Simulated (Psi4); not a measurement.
Excited-state calculation of ZnHClO (part 1 of 2)

- system: ZnHClO, SMILES [OH][Zn][Cl]
- method: EOM-CCSD/LANL2DZ, RHF, core potentials LANL2DZ (Psi4 1.11)

The atoms were displaced at random from an optimised geometry.

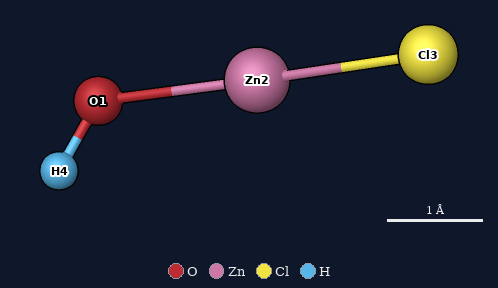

*The structure (ball-and-stick view, seen at a tilt; atoms are numbered from 1 in the order of the input). Sticks mark near contacts.*

Bond lengths as drawn: Cl–Zn 2.11 Å, H–O 0.85 Å and O–Zn 1.86 Å.

Input file (clhozn.dat):
```
memory 1600 mb

molecule {
  0 1
  O     -0.785911     0.859356    -0.622465
  Zn     0.521308    -0.193058     0.170409
  Cl     1.896007    -1.373694     1.258789
  H     -1.541449     0.520186    -0.811997
  symmetry c1
}

set {
  reference rhf
  scf_type pk
  num_frozen_docc 0
  roots_per_irrep [3]
}

e, wfn = energy('eom-ccsd/LANL2DZ', return_wfn=True)
```

Run on 1 thread of Intel Xeon (Granite Rapids), 64 GiB of memory available, shared host.

Launched with:
```bash
psi4 -n 1 clhozn.dat clhozn.out
```

Log:
```
Psi4 1.11 release

   => Loading Basis Set <=

    Name: LANL2DZ
    Role: ORBITAL
    Keyword: BASIS

    !!!  WARNING: ECP capability is in beta. Please check occupations closely.  !!!

         ---------------------------------------------------------
                                   SCF
                              RHF Reference
                        1 Threads,   1525 MiB Core
         ---------------------------------------------------------

  ==> Geometry <==

    Molecular point group: c1
    Full point group: C1

    Geometry (in Angstrom), charge = 0, multiplicity = 1:

       Center              X                  Y                   Z               Mass
    ------------   -----------------  -----------------  -----------------  -----------------
         O           -1.523644655290     1.257187414575    -1.003289876374    15.994914619570
         ZN          -0.216425655290     0.204773414575    -0.210415876374    63.929142010000
         CL           1.158273344710    -0.975862585425     0.877964123626    34.968852682000
         H           -2.279182655290     0.918017414575    -1.192821876374     1.007825032230

  Running in c1 symmetry.

  Rotational constants: A =     20.03455  B =      0.08384  C =      0.08366 [cm^-1]
  Rotational constants: A = 600620.65337  B =   2513.46803  C =   2508.03596 [MHz]
  Nuclear repulsion =   64.343956034686670

  Charge       = 0
  Multiplicity = 1
  Electrons    = 28
  Nalpha       = 14
  Nbeta        = 14

  ==> Algorithm <==

  SCF Algorithm Type is PK.
  DIIS enabled.
  MOM disabled.
  Fractional occupation disabled.
  Guess Type is SAD.
  Energy threshold   = 1.00e-08
  Density threshold  = 1.00e-08
  Integral threshold = 1.00e-12

  ==> Primary Basis <==

  Basis Set: LANL2DZ
    Blend: LANL2DZ
    Number of shells: 17
    Number of basis functions: 39
    Number of Cartesian functions: 39
    Spherical Harmonics?: false
    Max angular momentum: 2

  Core potential: LANL2DZ
    Number of shells: 7
    Number of ECP primitives: 34
    Number of ECP core electrons: 28
    Max angular momentum: 3

  ==> Integral Setup <==

  Using in-core PK algorithm.
   Calculation information:
      Number of atoms:                   4
      Number of AO shells:              17
      Number of primitives:             35
      Number of atomic orbitals:        39
      Number of basis functions:        39

      Integral cutoff                 1.00e-12
      Number of threads:                 1

  Performing in-core PK
  Using 609180 doubles for integral storage.
  We computed 11468 shell quartets total.
  Whereas there are 11781 unique shell quartets.

  ==> DiskJK: Disk-Based J/K Matrices <==

    J tasked:                  Yes
    K tasked:                  Yes
    wK tasked:                  No
    Memory [MiB]:             1144
    Schwarz Cutoff:          1E-12

  Minimum eigenvalue in the overlap matrix is 2.8531598618E-02.
  Reciprocal condition number of the overlap matrix is 6.9667535179E-03.
    Using symmetric orthogonalization.

  ==> Pre-Iterations <==

  SCF Guess: Superposition of Atomic Densities via on-the-fly atomic UHF (no occupation information).

   -------------------------
    Irrep   Nso     Nmo
   -------------------------
     A         39      39
   -------------------------
    Total      39      39
   -------------------------

  ==> Iterations <==

                        Total Energy        Delta E     RMS |[F,P]|

   @RHF iter SAD:  -151.27927117507255   -1.51279e+02   0.00000e+00
   @RHF iter   1:  -153.56351366898602   -2.28424e+00   1.46551e-02 ADIIS/DIIS
   @RHF iter   2:  -153.65376575826861   -9.02521e-02   1.06303e-02 ADIIS/DIIS
   @RHF iter   3:  -153.72100492763155   -6.72392e-02   1.06549e-03 ADIIS/DIIS
   @RHF iter   4:  -153.72215086255949   -1.14593e-03   3.10503e-04 ADIIS/DIIS
   @RHF iter   5:  -153.72231287579393   -1.62013e-04   1.15530e-04 ADIIS/DIIS
   @RHF iter   6:  -153.72233291700681   -2.00412e-05   4.67792e-05 DIIS
   @RHF iter   7:  -153.72233675887020   -3.84186e-06   9.87610e-06 DIIS
   @RHF iter   8:  -153.72233707607421   -3.17204e-07   2.76320e-06 DIIS
   @RHF iter   9:  -153.72233710159929   -2.55251e-08   5.49474e-07 DIIS
   @RHF iter  10:  -153.72233710247960   -8.80306e-10   6.15009e-08 DIIS
   @RHF iter  11:  -153.72233710248824   -8.64020e-12   1.27392e-08 DIIS
   @RHF iter  12:  -153.72233710248884   -5.96856e-13   2.62085e-09 DIIS
  Energy and wave function converged.

  ==> Post-Iterations <==

    Orbital Energies [Eh]
    ---------------------

    Doubly Occupied:

       1A    -20.512616     2A     -1.315205     3A     -1.063167
       4A     -0.883954     5A     -0.883390     6A     -0.876310
       7A     -0.876235     8A     -0.874513     9A     -0.644358
      10A     -0.506058    11A     -0.473647    12A     -0.472313
      13A     -0.455897    14A     -0.453872

    Virtual:

      15A      0.042361    16A      0.056892    17A      0.065553
      18A      0.116374    19A      0.201971    20A      0.208934
      21A      0.360273    22A      0.456045    23A      0.537278
      24A      0.891354    25A      0.896331    26A      0.987615
      27A      0.992182    28A      1.012273    29A      1.088914
      30A      1.450338    31A      1.608199    32A      1.609370
      33A      1.676158    34A      1.702108    35A      1.762948
      36A      1.988328    37A      2.957938    38A      8.074038
      39A     15.118685

    Final Occupation by Irrep:
              A
    DOCC [    14 ]
    NA   [    14 ]
    NB   [    14 ]

  @RHF Final Energy:  -153.72233710248884

   => Energetics <=

    Nuclear Repulsion Energy =             64.3439560346866699
    One-Electron Energy =                -375.5495172823827943
    Two-Electron Energy =                 157.4832241452072594
    Total Energy =                       -153.7223371024888365

Computation Completed

Properties will be evaluated at   0.000000,   0.000000,   0.000000 [a0]

Properties computed using the SCF density matrix

 Multipole Moments:

 ------------------------------------------------------------------------------------
     Multipole            Electronic (a.u.)      Nuclear  (a.u.)        Total (a.u.)
 ------------------------------------------------------------------------------------

 L = 1.  Multiply by 2.5417464519 to convert [e a0] to [Debye]
 Dipole X            :         16.3169403          -16.9272867           -0.6103464
 Dipole Y            :        -12.7269657           12.4755176           -0.2514481
 Dipole Z            :         10.1716173          -10.5794097           -0.4077924
 Magnitude           :                                                    0.7759147

 ------------------------------------------------------------------------------------

	total time  =          1 seconds =       0.02 minutes
 MINTS: Wrapper to libmints.

   Calculation information:
      Number of threads:                 1
      Number of atoms:                   4
      Number of AO shells:              17
      Number of SO shells:              17
      Number of primitives:             35
      Number of atomic orbitals:        39
      Number of basis functions:        39

      Number of irreps:                  1
      Integral cutoff                 1.00e-12
      Number of functions per irrep: [  39 ]

 OEINTS: Overlap, kinetic, potential, dipole, and quadrupole integrals
         stored in file 35.

      Computing two-electron integrals...done
      Computed 279867 non-zero two-electron integrals.
        Stored in file 33.

	Wfn Parameters:
	--------------------
	Wavefunction         = CCSD
	Number of irreps     = 1
	Number of MOs        = 39
	Number of active MOs = 39
	AO-Basis             = NONE
	Semicanonical        = false
	Reference            = RHF
	Print Level          = 1

	IRREP	# MOs	# FZDC	# DOCC	# SOCC	# VIRT	# FZVR
	-----	-----	------	------	------	------	------
	 A	   39	    0	    14	    0	    25	    0
	Transforming integrals...
	IWL integrals will be deleted.
	(OO|OO)...
	Presorting SO-basis two-electron integrals.
	Sorting File: SO Ints (nn|nn) nbuckets = 1
	Constructing frozen core operators
	Starting first half-transformation.
	Sorting half-transformed integrals.
	First half integral transformation complete.
	Starting second half-transformation.
	Two-electron integral transformation complete.
	(OO|OV)...
	Starting second half-transformation.
	Two-electron integral transformation complete.
	(OO|VV)...
	Starting second half-transformation.
	Two-electron integral transformation complete.
	(OV|OO)...
	Starting first half-transformation.
	Sorting half-transformed integrals.
	First half integral transformation complete.
	Starting second half-transformation.
	Two-electron integral transformation complete.
	(OV|OV)...
	Starting second half-transformation.
	Two-electron integral transformation complete.
	(OV|VV)...
	Starting second half-transformation.
	Two-electron integral transformation complete.
	(VV|OO)...
	Starting first half-transformation.
	Sorting half-transformed integrals.
	First half integral transformation complete.
	Starting second half-transformation.
	Two-electron integral transformation complete.
	(VV|OV)...
	Starting second half-transformation.
	Two-electron integral transformation complete.
	(VV|VV)...
	Starting second half-transformation.
	Two-electron integral transformation complete.
	Frozen core energy     =      0.00000000000000

	Size of irrep 0 of <ab|cd> integrals:      0.391 (MW) /      3.125 (MB)
	Total:                                     0.391 (MW) /      3.125 (MB)

	Size of irrep 0 of <ia|bc> integrals:      0.219 (MW) /      1.750 (MB)
	Total:                                     0.219 (MW) /      1.750 (MB)

	Size of irrep 0 of tijab amplitudes:       0.122 (MW) /      0.980 (MB)
	Total:                                     0.122 (MW) /      0.980 (MB)

	Nuclear Rep. energy          =     64.34395603468667
	SCF energy                   =   -153.72233710248884
	One-electron energy          =   -375.54951730136384
	Two-electron energy          =    157.48322416418827
	Reference energy             =   -153.72233710248889

	total time  =          0 seconds =       0.00 minutes
            **************************
            *                        *
            *        CCENERGY        *
            *                        *
            **************************

    Nuclear Rep. energy (wfn)     =   64.343956034686670
    SCF energy          (wfn)     = -153.722337102488837
    Reference energy    (file100) = -153.722337102488893

    Input parameters:
    -----------------
    Wave function   =     CCSD
    Reference wfn   =     RHF
    Brueckner       =     No
    Memory (Mbytes) =     1600.0
    Maxiter         =     50
    R_Convergence   =     1.0e-07
    E_Convergence   =     1.0e-06
    Restart         =     Yes
    DIIS            =     Yes
    AO Basis        =     NONE
    ABCD            =     NEW
    Cache Level     =     2
    Cache Type      =     LOW
    Print Level     =     1
    Num. of threads =     1
    # Amps to Print =     10
    Print MP2 Amps? =     No
    Analyze T2 Amps =     No
    Print Pair Ener =     No
    Local CC        =     No
    SCS-MP2         =     False
    SCSN-MP2        =     False
    SCS-CCSD        =     False

MP2 correlation energy -0.3470894724890400
                Solving CC Amplitude Equations
                ------------------------------
  Iter             Energy              RMS        T1Diag      D1Diag    New D1Diag    D2Diag
  ----     ---------------------    ---------   ----------  ----------  ----------   --------
     0        -0.347089472489040    0.000e+00    0.000000    0.000000    0.000000    0.115026
     1        -0.317215076226021    8.216e-02    0.013421    0.047838    0.047838    0.114614
     2        -0.332162520834031    3.005e-02    0.012953    0.048063    0.048063    0.125059
     3        -0.335162731346108    1.485e-02    0.016038    0.061722    0.061722    0.131310
     4        -0.334867939271464    3.922e-03    0.016763    0.065082    0.065082    0.132931
     5        -0.334847364604793    1.659e-03    0.017057    0.066773    0.066773    0.133300
     6        -0.334826508916608    5.471e-04    0.017139    0.067320    0.067320    0.133372
     7        -0.334821728104050    2.123e-04    0.017156    0.067475    0.067475    0.133361
     8        -0.334821961244472    7.284e-05    0.017159    0.067529    0.067529    0.133363
     9        -0.334823364159378    2.837e-05    0.017159    0.067537    0.067537    0.133366
    10        -0.334822685971982    1.232e-05    0.017159    0.067543    0.067543    0.133370
    11        -0.334823162348935    4.153e-06    0.017158    0.067542    0.067542    0.133370
    12        -0.334822908520550    1.430e-06    0.017158    0.067542    0.067542    0.133370
    13        -0.334822928760802    6.198e-07    0.017158    0.067542    0.067542    0.133370
    14        -0.334822942798450    2.638e-07    0.017158    0.067542    0.067542    0.133370
    15        -0.334822935811103    1.156e-07    0.017158    0.067542    0.067542    0.133370
    16        -0.334822939268523    5.457e-08    0.017158    0.067542    0.067542    0.133370

    Iterations converged.

    Largest TIA Amplitudes:
              9   0         0.0453488549
             10   2        -0.0337446301
              7   0        -0.0264237046
              8   0        -0.0226720171
             11   0         0.0215680119
             10   5        -0.0211152305
             11   1        -0.0184070928
             10   0         0.0160939299
              9   2         0.0139125404
             11   4        -0.0128607752

    Largest TIjAb Amplitudes:
      8   8  15  15        -0.0309015928
     11  11   0   0        -0.0296559160
      9   9   0   0        -0.0255629820
     10  10   9   9        -0.0230473804
      8   8   6   6        -0.0229432758
     10  10  11  11        -0.0206714288
      6   6  16  16        -0.0195481341
      5   5  17  17        -0.0190221473
      8   8   6  15        -0.0186003051
      8   8  15   6        -0.0186003051

    SCF energy       (wfn)                    = -153.722337102488837
    Reference energy (file100)                = -153.722337102488893

    Opposite-spin MP2 correlation energy      =   -0.240738933555693
    Same-spin MP2 correlation energy          =   -0.106350538933347
    Singles MP2 correlation energy            =   -0.000000000000000
    MP2 correlation energy                    =   -0.347089472489040
      * MP2 total energy                      = -154.069426574977939
```

The Psi4 run behind this (4 atoms in its input) took 10 s of wall time on one thread of Intel Xeon 6975P-C (Granite Rapids). The machine was shared with other jobs.
